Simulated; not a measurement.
# Ni(111) with 4 thermally displaced layers, 2x2: scattering by thermal displacements, part 3 of 3

How much do lattice vibrations at 180 K scatter the electrons of Ni? Layers with random displacements are laid between perfect leads, and the resistance is followed against their length.

unnamed code; plane-wave DFT, PBE, PAW files, collinear spin; ballistic transport by layer matching (Landauer), zero bias; PAW set soft_1.

So far. Step 3 (With 8 displaced layers): Nearest the Fermi level spin up passes 2.46 of 2.49 channels of the lower lead and spin down 5.35 of 7.16.

### 4. With 12 displaced layers

o

System of this step: Ni(111) with 12 thermally displaced layers, 2x2. The cell holds 72 atoms: 72 Ni. Cell: a = 4.984 Å, b = 4.984 Å, c = 36.622 Å, α = 90.0°, β = 90.0°, γ = 120.0°. It derives from Ni. Regions: lead, 24 atoms (24 Ni); scattering region, 48 atoms (48 Ni). The structure is stacked along c, and the current runs across the ab planes.

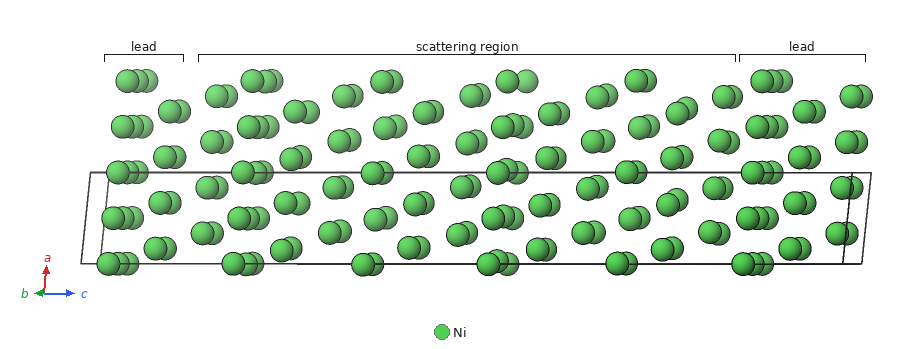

The cell of this step (nickel green). 2×1×1 cells are drawn. Some periodic images of atoms are drawn too.

Input file input.yaml:

```yaml
crystal:
  lattice:
    - [4.9836885938, 0.0, 0.0]
    - [-2.4918442969, 4.3160009268, 0.0]
    - [0.0, 0.0, 36.6224822752]
  atoms:
    - { symbol: Ni, position: [0.0, 0.0, 0.0277777778], spin: 1.0 }
    - { symbol: Ni, position: [0.0, 0.5, 0.0277777778], spin: 1.0 }
    - { symbol: Ni, position: [0.5, 0.0, 0.0277777778], spin: 1.0 }
    - { symbol: Ni, position: [0.5, 0.5, 0.0277777778], spin: 1.0 }
    - { symbol: Ni, position: [0.1666666667, 0.3333333333, 0.0833333333], spin: 1.0 }
    - { symbol: Ni, position: [0.1666666667, 0.8333333333, 0.0833333333], spin: 1.0 }
    - { symbol: Ni, position: [0.6666666667, 0.3333333333, 0.0833333333], spin: 1.0 }
    - { symbol: Ni, position: [0.6666666667, 0.8333333333, 0.0833333333], spin: 1.0 }
    - { symbol: Ni, position: [0.3333333333, 0.1666666667, 0.1388888889], spin: 1.0 }
    - { symbol: Ni, position: [0.3333333333, 0.6666666667, 0.1388888889], spin: 1.0 }
    - { symbol: Ni, position: [0.8333333333, 0.1666666667, 0.1388888889], spin: 1.0 }
    - { symbol: Ni, position: [0.8333333333, 0.6666666667, 0.1388888889], spin: 1.0 }
    - { symbol: Ni, position: [0.0011401485, 0.9957884222, 0.1918146837], spin: 1.0 }
    - { symbol: Ni, position: [0.9941775971, 0.4905688112, 0.1959381964], spin: 1.0 }
    - { symbol: Ni, position: [0.4975552697, 0.0009795205, 0.1932695291], spin: 1.0 }
    - { symbol: Ni, position: [0.4947433085, 0.4998646682, 0.1923903274], spin: 1.0 }
    - { symbol: Ni, position: [0.1690999369, 0.3320886552, 0.2483602747], spin: 1.0 }
    - { symbol: Ni, position: [0.1453055887, 0.8393536143, 0.2495884727], spin: 1.0 }
    - { symbol: Ni, position: [0.6598950896, 0.3305622364, 0.2525119944], spin: 1.0 }
    - { symbol: Ni, position: [0.6666687874, 0.8343497452, 0.2479435353], spin: 1.0 }
    - { symbol: Ni, position: [0.355456867, 0.1774326982, 0.3070310138], spin: 1.0 }
    - { symbol: Ni, position: [0.3391959184, 0.6774229212, 0.3060685359], spin: 1.0 }
    - { symbol: Ni, position: [0.8386717219, 0.1648807968, 0.3035173242], spin: 1.0 }
    - { symbol: Ni, position: [0.8324360645, 0.6439613705, 0.3052237485], spin: 1.0 }
    - { symbol: Ni, position: [0.9918030207, 0.9877628205, 0.3619589957], spin: 1.0 }
    - { symbol: Ni, position: [0.9954010575, 0.4948736787, 0.3618299973], spin: 1.0 }
    - { symbol: Ni, position: [0.5033062468, 0.0162986354, 0.3615971364], spin: 1.0 }
    - { symbol: Ni, position: [0.4837725102, 0.4771855127, 0.3593026266], spin: 1.0 }
    - { symbol: Ni, position: [0.1774143112, 0.3327395327, 0.4162751346], spin: 1.0 }
    - { symbol: Ni, position: [0.1758401851, 0.8182824091, 0.4158567638], spin: 1.0 }
    - { symbol: Ni, position: [0.6653042701, 0.3402135604, 0.4157490676], spin: 1.0 }
    - { symbol: Ni, position: [0.6510154078, 0.8144981123, 0.4176752799], spin: 1.0 }
    - { symbol: Ni, position: [0.3387304865, 0.1610767438, 0.4724481041], spin: 1.0 }
    - { symbol: Ni, position: [0.3174290745, 0.6611302941, 0.4741277829], spin: 1.0 }
    - { symbol: Ni, position: [0.8482678393, 0.1937770447, 0.4711336178], spin: 1.0 }
    - { symbol: Ni, position: [0.8380832176, 0.6643725528, 0.4730046885], spin: 1.0 }
    - { symbol: Ni, position: [0.9966340981, 0.9934147622, 0.5265779554], spin: 1.0 }
    - { symbol: Ni, position: [0.0307037531, 0.4990924139, 0.524988949], spin: 1.0 }
    - { symbol: Ni, position: [0.497386962, 0.0079562863, 0.5270863189], spin: 1.0 }
    - { symbol: Ni, position: [0.5197062626, 0.5117623899, 0.5275671095], spin: 1.0 }
    - { symbol: Ni, position: [0.1559726421, 0.3215427492, 0.5823653535], spin: 1.0 }
    - { symbol: Ni, position: [0.1587626981, 0.847466018, 0.5855331045], spin: 1.0 }
    - { symbol: Ni, position: [0.6469685141, 0.3194671723, 0.5808876682], spin: 1.0 }
    - { symbol: Ni, position: [0.6386465657, 0.7968828071, 0.5817536822], spin: 1.0 }
    - { symbol: Ni, position: [0.3444846874, 0.1626104595, 0.6400706886], spin: 1.0 }
    - { symbol: Ni, position: [0.3386944063, 0.6873267733, 0.6391643863], spin: 1.0 }
    - { symbol: Ni, position: [0.8444267543, 0.1966174431, 0.6384401786], spin: 1.0 }
    - { symbol: Ni, position: [0.8221077012, 0.6690359287, 0.6388351841], spin: 1.0 }
    - { symbol: Ni, position: [0.0054288168, 0.989185319, 0.695557283], spin: 1.0 }
    - { symbol: Ni, position: [0.0047483596, 0.4921651918, 0.6946701937], spin: 1.0 }
    - { symbol: Ni, position: [0.5053209151, 0.0275262936, 0.6934706938], spin: 1.0 }
    - { symbol: Ni, position: [0.4891423826, 0.4874931924, 0.6939657953], spin: 1.0 }
    - { symbol: Ni, position: [0.1711116676, 0.3423427614, 0.7491557614], spin: 1.0 }
    - { symbol: Ni, position: [0.1564680838, 0.8167118959, 0.7488557901], spin: 1.0 }
    - { symbol: Ni, position: [0.7007807181, 0.3455515391, 0.7489193731], spin: 1.0 }
    - { symbol: Ni, position: [0.6473519608, 0.8218856025, 0.7499700038], spin: 1.0 }
    - { symbol: Ni, position: [0.3293189866, 0.1579321548, 0.803776359], spin: 1.0 }
    - { symbol: Ni, position: [0.3504378613, 0.6719668557, 0.8050375675], spin: 1.0 }
    - { symbol: Ni, position: [0.8279841187, 0.160453025, 0.8014953148], spin: 1.0 }
    - { symbol: Ni, position: [0.8282276902, 0.6541046331, 0.8041689491], spin: 1.0 }
    - { symbol: Ni, position: [0.0, 0.0, 0.8611111111], spin: 1.0 }
    - { symbol: Ni, position: [0.0, 0.5, 0.8611111111], spin: 1.0 }
    - { symbol: Ni, position: [0.5, 0.0, 0.8611111111], spin: 1.0 }
    - { symbol: Ni, position: [0.5, 0.5, 0.8611111111], spin: 1.0 }
    - { symbol: Ni, position: [0.1666666667, 0.3333333333, 0.9166666667], spin: 1.0 }
    - { symbol: Ni, position: [0.1666666667, 0.8333333333, 0.9166666667], spin: 1.0 }
    - { symbol: Ni, position: [0.6666666667, 0.3333333333, 0.9166666667], spin: 1.0 }
    - { symbol: Ni, position: [0.6666666667, 0.8333333333, 0.9166666667], spin: 1.0 }
    - { symbol: Ni, position: [0.3333333333, 0.1666666667, 0.9722222222], spin: 1.0 }
    - { symbol: Ni, position: [0.3333333333, 0.6666666667, 0.9722222222], spin: 1.0 }
    - { symbol: Ni, position: [0.8333333333, 0.1666666667, 0.9722222222], spin: 1.0 }
    - { symbol: Ni, position: [0.8333333333, 0.6666666667, 0.9722222222], spin: 1.0 }
magnetization:
  spin_polarized: true
kpoints:
  mp_grid: { grid: [5, 5, 1] }
hamiltonian:
  xc: pbe
  pseudopotentials: { kind: paw, paw: { folder: soft_1 } }
scf:
  occupations: { method: fermi_dirac, width: 0.1 }
output:
  transmission:
    leads: [[0, 4]]
    kmesh: [10, 10]
    e_range: [-0.05, 0.05]
    de: 0.05
  write_potential: true
  write_density: true
  volumetric_format: npy
```

On the command line:

```bash
> dft run input.yaml --threads 4 --pin off --max-ram 15360MiB --backend cpu --events-out ev --progress --plain --runs-dir out
```

Numbers of over 12 decimals in the logs are rounded to 6 here.

The program printed:

```text
[...]
Crystal: 72 atoms, lattice volume = 787.735 Å³
Basis set: ecut = 420 eV, 15381 PW (Γ)
Bands: 821, of which v1, the nominal top of the filled ones, is band 648 counted from 1 (647 counted from 0)
Symmetry: 1 space group operations
[...]
k-points: 13 of 25 (time reversal used)
[...]
Starting moments: Σ|m| = 72 μB on 72 of 72 sites
[...]
SCF iter  22: F=-420460.196895 eV  HF=-420460.196895 eV  |F-HF|=5.19e-8  |Δ(HF+E_count)|=   2.91e-9  Δρ=1.68e-6 (↑4.73e-7 ↓1.68e-6)  dr2=5.31e-8  dr2_m=2.88e-9  M=47.629 μB ∫|m|=53.852 μB  ethr=1.31e-12  ⟨swp⟩=7.9  Hψ=104903  notcnv=0
SCF 1 converged in 22 iterations: F = -420460.196895 eV  dr2 = 5.31e-8
[...]
transmission: 486 of 4784 steps passed
transmission: 963 of 4784 steps passed
[...]
transmission: 4784 of 4784 steps passed
[...]
SCF converged after 22 iterations
Magnetization: 47.6291 μB (671.8146 up, 624.1854 down)
Absolute magnetization: 53.9232 μB (∫|ρ↑−ρ↓|, with the PAW one-centre terms)
[...]
Per-site moments (μB) at R_I (Å): [(0.700509, 1.027886), (0.699849, 1.027886), (0.701439, 1.027886), (0.700200, 1.027886), (0.699102, 1.027886), (0.697752, 1.027886), (0.696106, 1.027886), (0.701682, 1.027886), (0.696366, 0.994553), (0.702920, 0.997355), (0.701500, 1.001426), (0.698887, 0.991285), (0.698085, 0.991285), (0.703936, 0.989831), (0.701041, 1.009889), (0.700433, 0.997355), (0.702587, 0.989574), (0.703118,  [...]
Free energy (F): -420460.196895 eV
[...]
Internal energy: -420456.426349 eV  (E = F + TS)
E sigma→0 (E₀):  -420458.311622 eV
Entropy (-TS):   -3.770546 eV (-52.369 meV/atom)
Fermi energy:    17.830643 eV
[...]
--- Band table (eV; the first three rows and the last of 26) ---
  k-point 0 ↑: bands = [... 644 lower, 17.2634, 17.2673, 17.2726, 17.2750, 17.2770, 17.2803, 17.2835, 17.2875, ... 169 higher]
  k-point 1 ↑: bands = [... 644 lower, 17.1928, 17.1986, 17.2019, 17.2131, 17.2167, 17.2308, 17.2373, 17.2749, ... 169 higher]
  k-point 2 ↑: bands = [... 644 lower, 17.2006, 17.2139, 17.2176, 17.2206, 17.2241, 17.2269, 17.2301, 17.2341, ... 169 higher]
  k-point 12 ↓: bands = [... 644 lower, 18.0283, 18.0327, 18.0377, 18.0460, 18.0534, 18.0594, 18.0659, 18.0705, ... 169 higher]
--- Transmission ---
  basis      : 199 plane waves across, 46 finite elements along
  points     : 52, standing for a mesh of 10 x 10
[...]
channels       : 2.490000e0 up, 7.160000e0 down
[...]
junction   : crystal 0 to crystal 0, 0.69 to 35.28 Å
    transmission   : 2.418101e0 up, 4.437447e0 down
[...]
```

Wall time 1.9 h (4 threads of Arm Neoverse V1, shared host); peak memory 10 GiB; 7.4 h of CPU time.

This step gave:

* free energy: -420460.1969 eV
* energy at zero smearing: -420458.3116 eV
* total moment: 47.63 μB
* absolute moment: 53.92 μB
* transmission at the energy nearest the Fermi level, spin up: 2.418
* transmission at the energy nearest the Fermi level, spin down: 4.437
* step of the lead's Hamiltonian: 3.1 meV

Per spin. Transmission, zone mean against energy, zero at the Fermi level:

```
energy (eV)  T up  T down
    -0.0500  2.41    4.20
     0.0000  2.42    4.44
     0.0500  2.43    4.28
```

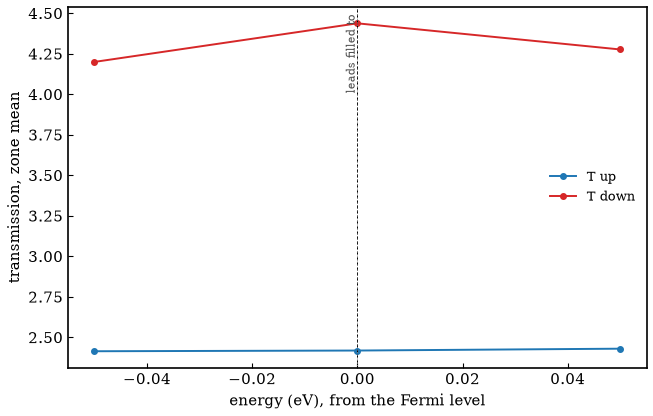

Transmission, zone mean, plotted against energy.

Nearest the Fermi level spin up passes 2.42 of 2.49 channels of the lower lead and spin down 4.44 of 7.16.

### 5. The fit

 

This step: plane-wave DFT, PBE, PAW files, collinear spin; ballistic transport by layer matching (Landauer), zero bias; resistivity from the slope of the area resistance; PAW set soft_1.

Numbers from this step:

* resistivity: 3.687 µΩ cm
* intercept: -0.01668 fΩ m²
* scatter about the fit: 0.01279 fΩ m²

Resistance, by row:

```csv
run,length (Å),T,channels N,RA (fΩ m²),"RA, spin up","RA, spin down"
n4,8.138,8.482,9.39,0.02237,0.02762,0.1178
n8,16.28,7.609,9.39,0.02524,0.02781,0.2735
n12,24.41,6.725,9.417,0.08239,0.0993,0.4837
```

Table of area resistance by length of the displaced region:

| length of the displaced region (Å) | area resistance (fΩ m²) |
| --- | --- |
| 8.14 | 0.0224 |
| 16.28 | 0.0252 |
| 24.41 | 0.0824 |

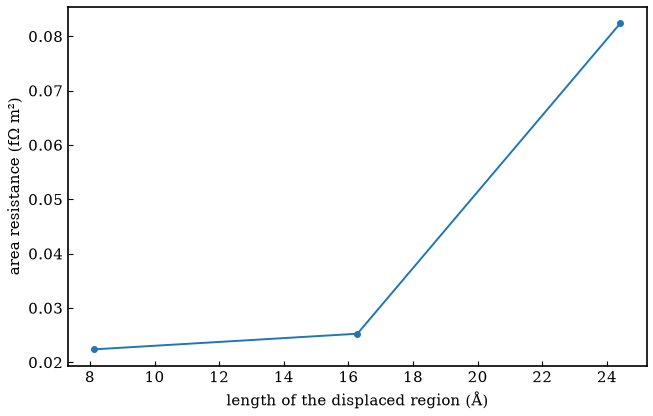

Area resistance against length of the displaced region.

The area resistance goes from 0.022 to 0.082 fΩ m² between 8.1 and 24.4 Å, a slope of 3.7 µΩ cm.

By hand from the end points: (0.08239 − 0.02237) fΩ m² / (24.41 − 8.14) Å = 3.7 µΩ cm, since 1 fΩ m² per Å is 1000 µΩ cm.

### 6. Outcome

```json
{"resistivity from the slope": "3.69 µΩ cm", "area resistance over 8.14 Å": "0.0224 fΩ m²", "area resistance over 16.3 Å": "0.0252 fΩ m²", "area resistance over 24.4 Å": "0.0824 fΩ m²"}
```

**Reading.** The slope gives 3.7 µΩ cm. The points scatter by 0.013 fΩ m² about the line, with one random draw a length in a 2x2 cell, so the slope is a rough value. The mean square of the displacements drawn is 0.78, 0.99 and 1.2 of the nominal one at the three lengths; with each resistance scaled back by that, the slope is 2.5 µΩ cm, the value used below. Read with a model of isotropic scattering on a spherical Fermi surface and the lead's 1.7×10¹⁵ S/m², this slope means a mean free path near 208 Å; over these lengths the model's slope is 1.19 times its bulk resistivity, which would be 2.1 µΩ cm. Uncorrelated displacements put too much weight on short waves, which scatter strongly; with the sideways repeat of a small cell, one draw and three short lengths, the method is good to a factor of two or three. Spin disorder, a large part of this metal's resistivity when warm, is absent. One magnetic start was tried, and the two spins conduct in parallel without mixing.

[Logs are printed without paths, hosts, clocks, repeated set-up lines and the standing remarks that a program may print on its own settings, such as how far it seeks lower states.]

[Hosts, paths, dates, database ids (printed as entryN), source tags and the programs' standing remarks are cut or masked in the printed files.]
